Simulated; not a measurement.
## Electronic structure of CeB in real space

```yaml
crystal:
  lattice:
    - [2.66480, 2.66480, -5.32960]
    - [-2.66480, 2.66480, 0.00000]
    - [2.66480, 2.66480, 5.32960]
  atoms:
    - { symbol: B, position: [0.75001, 0.49802, 0.24089] }
    - { symbol: B, position: [0.25001, 0.99802, 0.24089] }
    - { symbol: B, position: [0.74734, 0.00067, 0.75911] }
    - { symbol: B, position: [0.24734, 0.50067, 0.75911] }
    - { symbol: Ce, position: [0.99867, 0.99932, 0.50000] }
    - { symbol: Ce, position: [0.49867, 0.49932, 0.50000] }
    - { symbol: Ce, position: [0.99868, 0.49933, 0.00001] }
    - { symbol: Ce, position: [0.49868, 0.99933, 0.00001] }
```

Space group P-1; built by placing these elements on a known structure type; computed pressure about 11 GPa in this cell; the SCF solution may not be the lowest one; Hubbard U of 4.66 eV on Ce f only; spin-polarised.

Method: DFT, PAW plane waves, PBE+U.

Core electrons are frozen (PAW), and the valence fields are smoothed inside the atomic spheres.

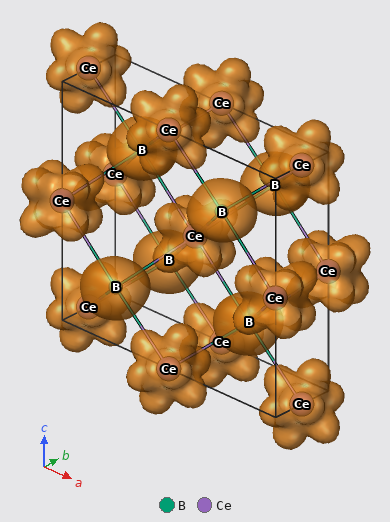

Figure 1. Isosurface of the spin density (up minus down) at +0.04 e/Å³ (orange), seen slightly off an axis. Sticks mark near contacts.

**Which atoms carry the moments, and with what signs?**

The spin density sits on Ce: +1.0 μB (×4) in one cell of 8 atoms, with smaller moments on B (up to +0.29 μB): parallel moments (a ferromagnetic arrangement) in this solution. The cell of the calculation (4 atoms) carries 3.4 μB of net spin moment.

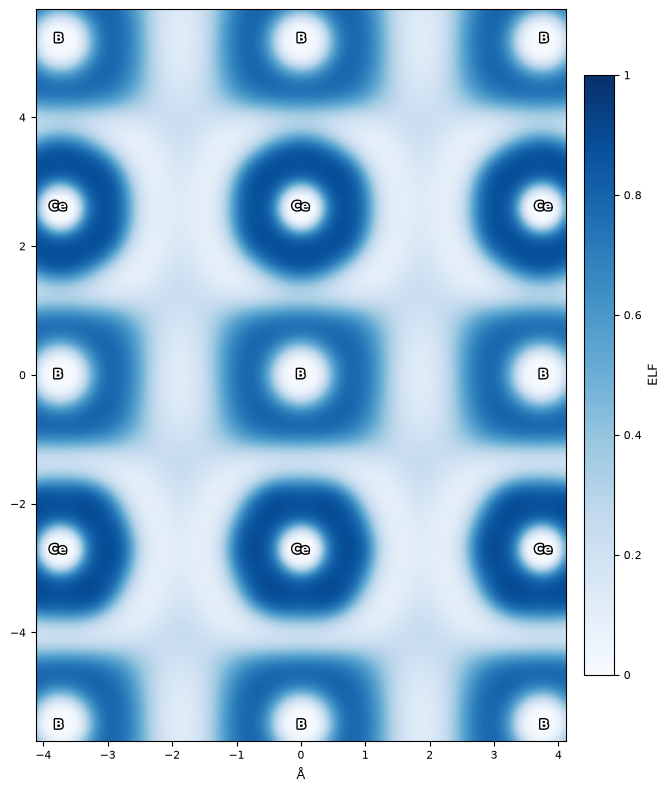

Figure 2. Electron localisation function on the (101) plane of the cell of the magnetic structure.

**What does the map show?**

The plane passes through B and Ce nuclei. Ce–B (2.61 Å): the ELF peaks at about 0.75 in the valence shell of B, 0.8 Å from its nucleus, and drops to about 0.35 between the two atoms. The features right at Ce lie inside the PAW spheres, where the map follows smoothed inner orbitals and isn't to be read closely.

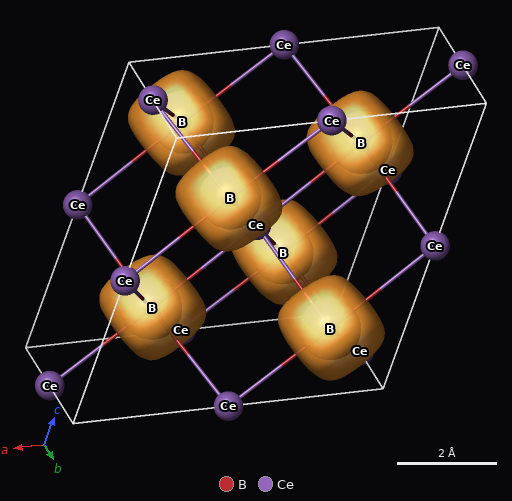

Figure 3. Isosurface of the electron localisation function at 0.7 (orange), seen at an oblique angle. Core shells and regions of very low density are left out. Sticks mark near contacts.

**Identify the bonds, lone pairs and shells in this picture.**

The surface consists of four regions wrapped around B (the valence shell of each), counted in one cell of 8 atoms. Any copies at cell faces, edges or corners count once.


 Ce–B (2.68 Å): the ELF peaks at about 0.75 in the valence shell of B, 0.8 Å from its nucleus, and drops to about 0.30 between the two atoms.

**What Bader charges does the calculation give?**

Electrons move from Ce towards B. Bader charges: B −1.19 and Ce +1.19 e.

The run behind this (4 atoms in its input) needed 13 min (wall time) on 2 threads (processor not recorded). Launch command: `dft run input.yaml --threads 2 --pin off --max-ram 4096MiB --backend cpu --events-out ev --progress --plain --runs-dir out`. The program was a development build.
